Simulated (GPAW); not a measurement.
# Deformation density of CsPbBr₃

CsPbBr₃ (space group Pm3̄m, No. 221); a = 5.969 Å. The map shows the electron density less that of free, spherical, neutral atoms set at the same places, in a plane through a Pb atom and its nearest Br neighbour. It comes from a PBE density from GPAW (a 450 eV cutoff and 3 × 3 × 3 k-points). The geometry is the one relaxed with PBE. Red marks more electrons than in the free atoms, blue fewer; grey discs hide the 0.65 Å about each nucleus in or near the plane.

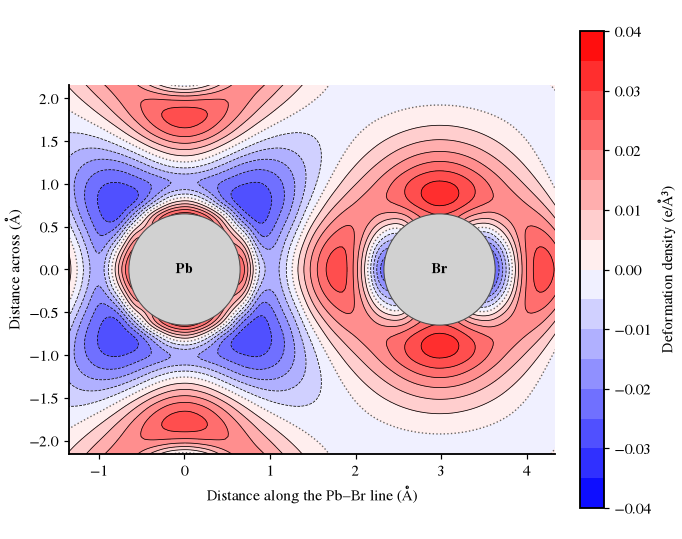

Pb and Br are 2.98 Å apart. Halfway between them the deformation density is 0.018 e/Å³. Summed over the region nearest to each atom, the charges are Br −0.20 e, Cs +0.24 e and Pb +0.38 e (positive: electrons lost). Charges counted in this way are much smaller than oxidation numbers. In the whole cell, more than half an ångström from the nuclei, the deformation density runs from −0.037 to 0.040 e/Å³.

Values given without a source come from calculations.

The run (GPAW, SCF and density, PBE, CsPbBr3, 5 atoms, k-mesh 3×3×3, cutoff 450 eV) took 7.3 s on 4 MPI ranks of Intel Xeon Platinum 8581C at 2.10GHz (Emerald Rapids), shared host.
